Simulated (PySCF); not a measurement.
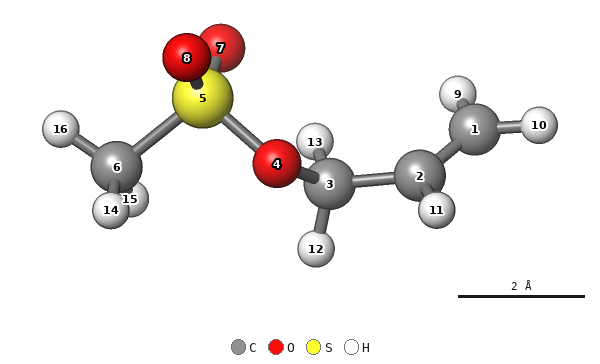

**Figure 1.** The structure as given in the input (ball-and-stick view, seen on its broad side; atoms are numbered from 1 in the order of the input).

C4H8O3S: NMR shielding calculation

The run: NMR shielding calculation of C4H8O3S (allyl methanesulfonate). Method and program: GIAO PBE0/IGLO-II NMR shielding, non-relativistic, gas phase (PySCF 2.14.0).

The geometry comes from this level: GFN2-xTB. Figures and captions count atoms from 1; the log counts them from 0 in places.

What the program printed:
```
coarse grid: 14192 points
cycle   1  E = -780.2826787254  dE =  1.836e+00  |g| = 1.227e+00  |ddm| = 3.362e+00
cycle   2  E = -779.7235645181  dE =  5.591e-01  |g| = 2.178e+00  |ddm| = 1.948e+00
cycle   3  E = -780.5276402810  dE = -8.041e-01  |g| = 2.366e-01  |ddm| = 1.378e+00
cycle   4  E = -780.5369207001  dE = -9.280e-03  |g| = 1.109e-01  |ddm| = 2.142e-01
cycle   5  E = -780.5387917215  dE = -1.871e-03  |g| = 3.309e-02  |ddm| = 7.187e-02
cycle   6  E = -780.5390113539  dE = -2.196e-04  |g| = 5.758e-03  |ddm| = 2.323e-02
cycle   7  E = -780.5390177270  dE = -6.373e-06  |g| = 2.409e-03  |ddm| = 5.474e-03
final grid: 133184 points
cycle   8  E = -780.5580760557  dE = -7.770e-05  |g| = 1.422e-02  |ddm| = 2.736e-02
cycle   9  E = -780.5580392301  dE =  3.683e-05  |g| = 1.938e-02  |ddm| = 1.991e-02
cycle  10  E = -780.5581106155  dE = -7.139e-05  |g| = 2.714e-03  |ddm| = 1.276e-02
cycle  11  E = -780.5581118846  dE = -1.269e-06  |g| = 5.959e-04  |ddm| = 1.908e-03
cycle  12  E = -780.5581119459  dE = -6.127e-08  |g| = 2.775e-04  |ddm| = 5.174e-04
cycle  13  E = -780.5581119592  dE = -1.335e-08  |g| = 5.594e-05  |ddm| = 1.858e-04
cycle  14  E = -780.5581119597  dE = -5.246e-10  |g| = 1.692e-05  |ddm| = 4.203e-05
```

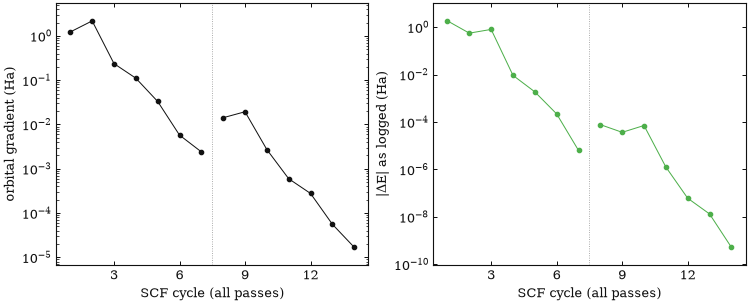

**Figure 2.** Convergence of the self-consistent field: orbital gradient and size of the energy change against the SCF cycle. The dotted line marks the change from a coarse to the final integration grid. The first 7 cycles use a coarse grid, the final grid takes over at cycle 8, and the field converges after 14 cycles in all.

```
converged SCF energy = -780.5581119597

GIAO shielding tensors (ppm)
atom      isotropic    diamagn.    paramagn.     s11        s22        s33       span
  0 C       63.521     252.319    -188.798    -47.386     72.714    165.235    212.620
  1 C       47.842     253.497    -205.655    -72.004     56.362    159.170    231.174
  2 C      116.639     247.216    -130.577     90.041    105.145    154.730     64.688
  3 O      138.026     399.507    -261.480     16.355    121.375    276.350    259.995
  4 S      192.265    1053.409    -861.144     36.083    164.072    376.641    340.558
  5 C      145.883     247.506    -101.623    121.851    124.812    190.986     69.134
  6 O      107.147     405.271    -298.123     70.891     93.609    156.942     86.052
  7 O       98.060     401.148    -303.089     61.759     89.350    143.070     81.311
  8 H       26.465      32.601      -6.136     22.984     25.949     30.463      7.478
  9 H       26.568      29.084      -2.517     23.895     25.934     29.874      5.979
 10 H       25.727      30.942      -5.215     23.338     25.309     28.534      5.197
 11 H       27.551      32.888      -5.337     23.174     27.777     31.702      8.529
 12 H       26.868      35.402      -8.534     23.380     26.431     30.794      7.414
 13 H       29.479      29.506      -0.027     26.377     27.702     34.359      7.983
 14 H       29.696      31.070      -1.375     26.297     28.774     34.015      7.717
 15 H       29.358      27.286       2.072     26.474     27.362     34.239      7.765
```

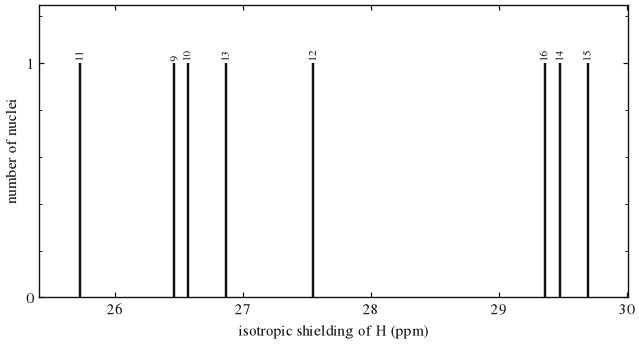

**Figure 3.** Isotropic shieldings of the hydrogen nuclei in this fixed geometry, labelled by atom number; shielding grows to the right, so chemical shift grows to the left. The least shielded is H11 (25.7 ppm), the most shielded H15 (29.7 ppm).

This output came from the following input.

The input:
```
{"job": {"kind": "nmr", "xc": "PBE0", "basis": "IGLO-II", "pop": false}, "charge": 0, "multiplicity": 1}
C      3.020972     0.431660     0.522909
C      2.110846    -0.448981     0.154416
C      0.726123    -0.083571    -0.288862
O     -0.233145    -0.793943     0.483389
S     -1.430693     0.036685     1.149407
C     -2.715616    -0.131733    -0.103649
O     -1.059092     1.415061     1.251567
O     -1.832856    -0.666898     2.319264
H      2.817107     1.489616     0.522887
H      4.007622     0.131860     0.831217
H      2.313527    -1.510362     0.170099
H      0.580435    -0.362651    -1.341614
H      0.547915     0.988370    -0.160502
H     -2.861154    -1.188509    -0.276716
H     -2.383916     0.379261    -0.996746
H     -3.615673     0.323080     0.286489
```

The first line tells a small driver script what to run in PySCF; the rest is the geometry in Å.

Launched with:
```bash
OMP_NUM_THREADS=1 python <driver script> task.json out
```

Results in brief:

```tsv
quantity	value
outcome	converged
total energy	−780.558112 hartree
HOMO	−8.11 eV
LUMO	−0.25 eV
dipole moment	4.08 D
isotropic shielding, C	47.8 to 145.9 ppm
isotropic shielding, O	98.1 to 138.0 ppm
isotropic shielding, S	192.3 ppm
isotropic shielding, H	25.7 to 29.7 ppm
hardware	1 CPU thread, shared host
wall time	35 s
peak memory	0.94 GiB
```

Notes:

Settings chosen away from the usual ones: PBE0/IGLO-II.

Hardware: one thread of Arm Neoverse V1. The machine was shared with other jobs.
